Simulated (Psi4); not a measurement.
**HfH4 (SMILES [H][Hf]([H])([H])[H]) at PBE0/def2-TZVP (core potential, sweep point 8)**

Aim: the vertical singlet–triplet gap of HfH4 at PBE0/def2-TZVP (core potential, sweep point 8), from 2 runs. 

Program for the calculation: Psi4 1.11.

### 1 The molecule

HfH4 has 5 atoms, charge 0, and is taken as a singlet. As SMILES, `[H][Hf]([H])([H])[H]`. The shape comes from GFN2-xTB, which is rough for such elements, and wasn't checked as a minimum.

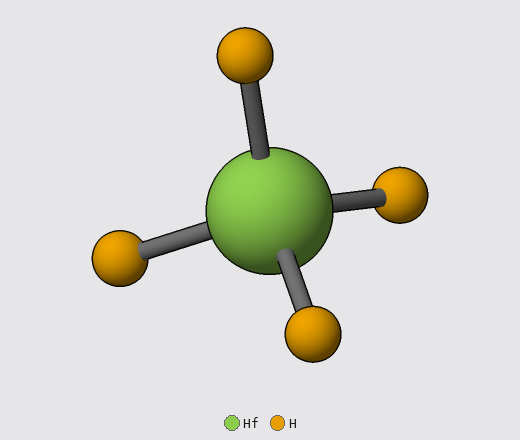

Viewed from a chosen angle; hafnium green, hydrogen amber.

### 2 A single-point energy at PBE0/def2-TZVP (core potential, sweep point 8)

calc.inp reads:

```
memory 1600 MB

molecule {
  0 1
  Hf     0.000070     0.000180    -0.000140
  H      0.010430    -0.017760     1.863600
  H      1.753220     0.010280    -0.631130
  H     -0.886000     1.525370    -0.601880
  H     -0.877720    -1.518080    -0.630450
  units angstrom
  symmetry c1
}

set basis def2-TZVP
set puream true
set scf_type pk
set dft_radial_points 99
set dft_spherical_points 590

energy("pbe0")
```

Launch:

```bash
$ psi4 calc.inp calc.out -n 1
```

calc.out:

```text
[...]
    !!!  WARNING: ECP capability is in beta. Please check occupations closely.  !!!
[...]
  Running in c1 symmetry.
[...]
  Nuclear repulsion =   14.673090977386636
[...]
  Multiplicity = 1
[...]
  Nalpha       = 8
  Nbeta        = 8
[...]
    Number of basis functions: 64
[...]
   @RKS iter   1:   -50.27322566270128   -5.28935e-01   2.96476e-03 ADIIS/DIIS
[...]
   @RKS iter   7:   -50.30222115529060   -2.82746e-08   4.19776e-07 DIIS
[...]
    Orbital Energies [Eh]
    ---------------------
    Doubly Occupied:
       1A     -2.531071     2A     -1.359921     3A     -1.359914
       4A     -1.359908     5A     -0.360898     6A     -0.310261
       7A     -0.310220     8A     -0.310204
[...]
  @RKS Final Energy:   -50.30222115529060
   => Energetics <=
    Nuclear Repulsion Energy =             14.6730909773866358
    One-Electron Energy =                -110.1943881254925088
    Two-Electron Energy =                  50.8201591363249960
    DFT Exchange-Correlation Energy =      -5.6010831435097268
    Empirical Dispersion Energy =           0.0000000000000000
    VV10 Nonlocal Energy =                  0.0000000000000000
    Total Energy =                        -50.3022211552906029
[...]
 Multipole Moments:
 ------------------------------------------------------------------------------------
     Multipole            Electronic (a.u.)      Nuclear  (a.u.)        Total (a.u.)
 ------------------------------------------------------------------------------------
 L = 1.  Multiply by 2.5417464519 to convert [e a0] to [Debye]
 Dipole X            :          0.0009990           -0.0006034            0.0003955
 Dipole Y            :          0.0020279           -0.0015689            0.0004590
 Dipole Z            :         -0.0018103            0.0012069           -0.0006034
 Magnitude           :                                                    0.0008551
[...]
```

It took 8.4 s on 1 thread of Intel Xeon Platinum 8259CL at 2.50GHz (Skylake/Cascade Lake), shared host; peak memory 0.74 GiB.

### 3 The triplet at the same level

job.in reads:

```
memory 1.6 GB

molecule {
  0 3
  Hf     0.000070     0.000180    -0.000140
  H      0.010430    -0.017760     1.863600
  H      1.753220     0.010280    -0.631130
  H     -0.886000     1.525370    -0.601880
  H     -0.877720    -1.518080    -0.630450
  units angstrom
  symmetry c1
}

set {
  reference uks
  puream true
  scf_type pk
  dft_radial_points 99
  dft_spherical_points 590
  maxiter 150
}

energy("pbe0/def2-TZVP")
```

Launch:

```bash
$ psi4 -i job.in -o job.out -n 1
```

job.out:

```text
[...]
    !!!  WARNING: ECP capability is in beta. Please check occupations closely.  !!!
[...]
  Running in c1 symmetry.
[...]
  Nuclear repulsion =   14.673090977386636
[...]
  Multiplicity = 3
[...]
  Nalpha       = 9
  Nbeta        = 7
[...]
    Number of basis functions: 64
[...]
   @UKS iter   1:   -50.10429985473570   -3.60009e-01   3.37830e-03 ADIIS/DIIS
[...]
   @UKS iter  36:   -50.15236576944389    1.17962e-08   9.16208e-07 DIIS
[...]
   @S^2 Observed:                2.009565255E+00
[...]
    Orbital Energies [Eh]
    ---------------------
    Alpha Occupied:
       1A     -2.497596     2A     -1.343776     3A     -1.333942
       4A     -1.327328     5A     -0.413820     6A     -0.381500
       7A     -0.306669     8A     -0.282895     9A     -0.166787
    Alpha Virtual:
      10A     -0.074318    11A     -0.046076    12A     -0.042894
      13A     -0.041551    14A      0.046255    15A      0.102942
      16A      0.129275    17A      0.140453    18A      0.148061
      19A      0.170305    20A      0.174325    21A      0.213256
      22A      0.214807    23A      0.219482    24A      0.313751
      25A      0.323040    26A      0.357936    27A      0.384614
[...]
  @UKS Final Energy:   -50.15236576944389
   => Energetics <=
    Nuclear Repulsion Energy =             14.6730909773866358
    One-Electron Energy =                -110.3434703562731443
    Two-Electron Energy =                  51.1133289007994733
    DFT Exchange-Correlation Energy =      -5.5953152913568562
    Empirical Dispersion Energy =           0.0000000000000000
    VV10 Nonlocal Energy =                  0.0000000000000000
    Total Energy =                        -50.1523657694438896
[...]
 Multipole Moments:
 ------------------------------------------------------------------------------------
     Multipole            Electronic (a.u.)      Nuclear  (a.u.)        Total (a.u.)
 ------------------------------------------------------------------------------------
 L = 1.  Multiply by 2.5417464519 to convert [e a0] to [Debye]
 Dipole X            :          0.5384036           -0.0006034            0.5378001
 Dipole Y            :         -0.0003875           -0.0015689           -0.0019565
 Dipole Z            :          0.3782550            0.0012069            0.3794619
 Magnitude           :                                                    0.6581976
[...]
```

Wall time 41 s (1 thread of Intel Xeon Platinum 8259CL at 2.50GHz (Skylake/Cascade Lake), shared host); peak memory 0.74 GiB.

### 4 Results

At PBE0/def2-TZVP (core potential, sweep point 8):

| quantity | value |
| --- | --- |
| singlet: total energy | -50.30222 Eh |
| singlet: dipole moment | 0.00 D |
| singlet: HOMO energy | -8.44 eV |
| singlet: LUMO energy | -2.10 eV |
| singlet: HOMO–LUMO gap | 6.34 eV |
| triplet: total energy | -50.15237 Eh |
| triplet: dipole moment | 1.67 D |
| triplet: HOMO energy (highest over α and β) | -4.54 eV |
| triplet: ⟨S²⟩ | 2.010 |
| vertical energy of the triplet above the singlet | 4.078 eV |

**Reading.** At this shape the triplet lies 4.08 eV (393 kJ/mol) above the singlet.
